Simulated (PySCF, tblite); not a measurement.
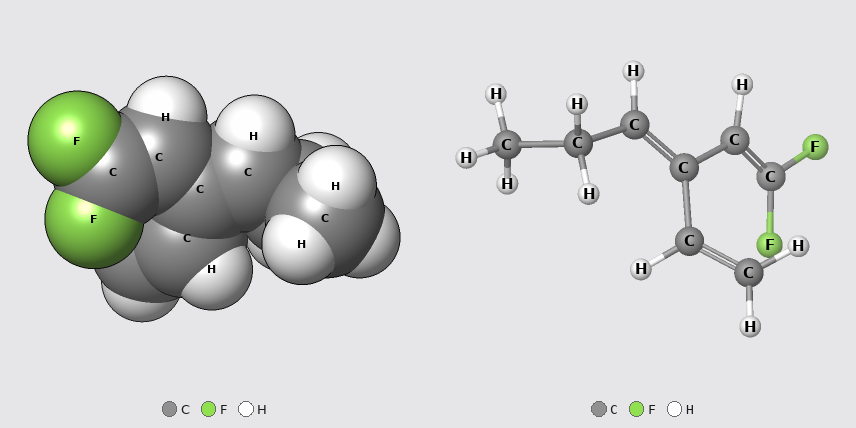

Two views of one molecule.

The geometry was computed by an optimisation with GFN2-xTB. A GFN2-xTB frequency run at this geometry shows a minimum.

> Which formula does it have?

C₈H₁₀F₂, 20 atoms: 8 carbon, 10 hydrogen and 2 fluorine.

> Give the symmetry (Schoenflies symbol).

C1.

The parts below concern this one geometry. Atoms keep their numbers from picture to picture.

## Electronic properties

A GFN2-xTB frequency run at this geometry shows a minimum. Method: PBE0/pcSseg-1, gas phase (PySCF 2.14.0).

> Give the HOMO energy (Kohn–Sham orbital) at this level.

−6.34 eV.

> Give the HOMO–LUMO gap at this level.

5.47 eV.

> Give the dipole moment at this level.

1.81 D.

## NMR shielding

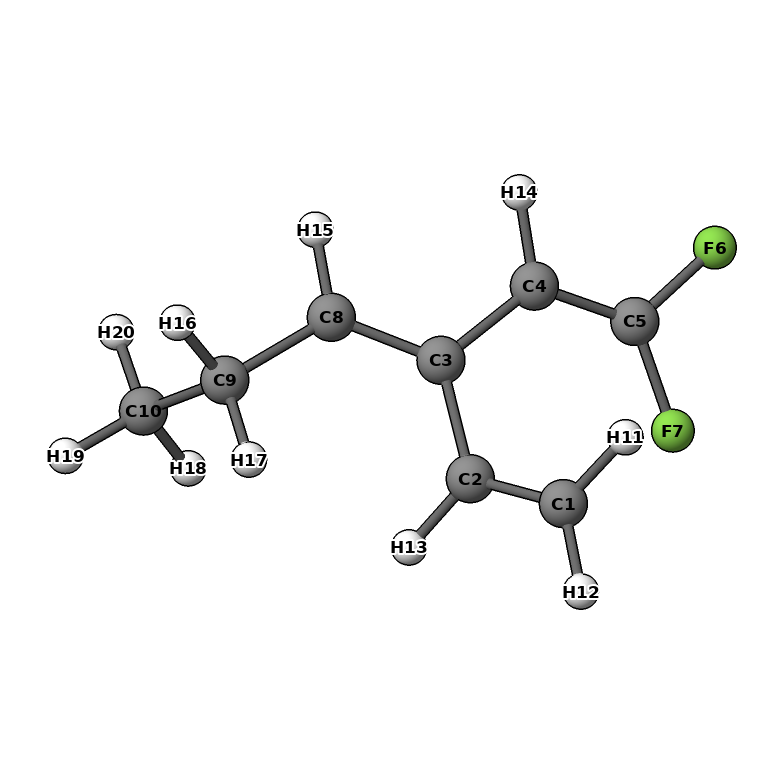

The questions are on isotropic NMR shieldings of the F atoms. A GFN2-xTB frequency run at this geometry shows a minimum. Properties computed with GIAO PBE0/pcSseg-1 NMR shielding, non-relativistic, gas phase (PySCF 2.14.0).

Give the isotropic NMR shieldings of the F atoms atom by atom.

```
atom  σ (ppm)
  F6    253.6
  F7    236.0
```

## Bond orders

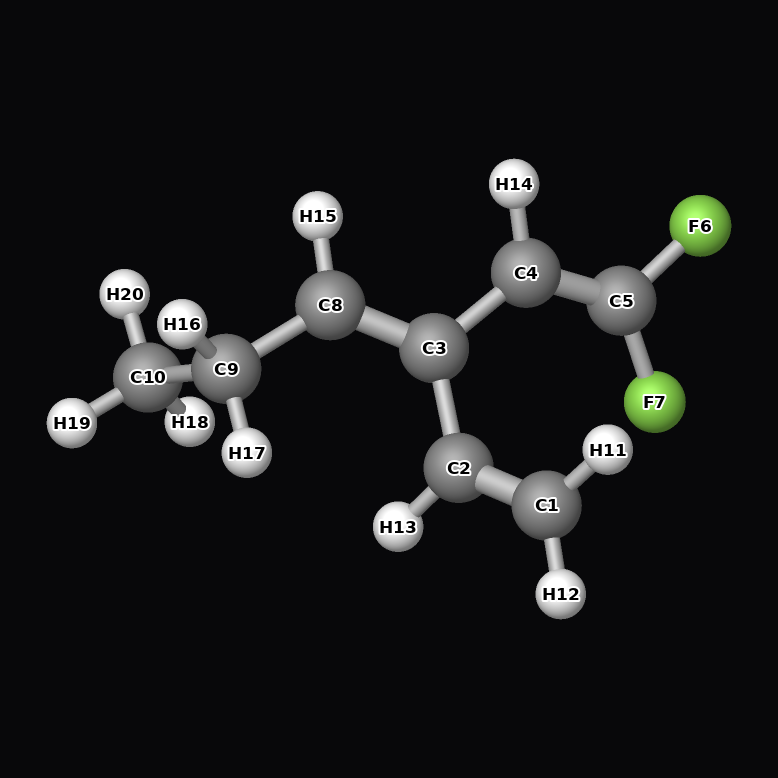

The thickness of each stick grows with its Mayer bond order. A GFN2-xTB frequency run at this geometry shows a minimum. Level of theory: PBE0/pcSseg-1 (PySCF 2.14.0).

> Which bond between heavy atoms has the highest Mayer bond order?

C1–C2, 1.95, at a length of 1.324 Å.

List the Mayer bond orders of C1–C2, C2–C3, C3–C4, C3–C8, C4–C5, C5–F6, C5–F7, C8–C9, C9–C10 (bonds between heavy atoms, one of each equivalent set).

```
  bond  Mayer order  length (Å)
 C1–C2         1.95       1.324
 C2–C3         1.06       1.469
 C3–C4         1.06       1.460
 C3–C8         1.78       1.342
 C4–C5         1.78       1.324
 C5–F6         0.98       1.335
 C5–F7         1.04       1.327
 C8–C9         1.06       1.493
C9–C10         1.03       1.531
```

Wall-clock, with 20 atoms in the input: PBE0/pcSseg-1 NMR shielding in PySCF, 46 s, on one thread of Arm Neoverse V2. Time covers all that its run computed. The hosts were shared with other jobs, which can slow a run.
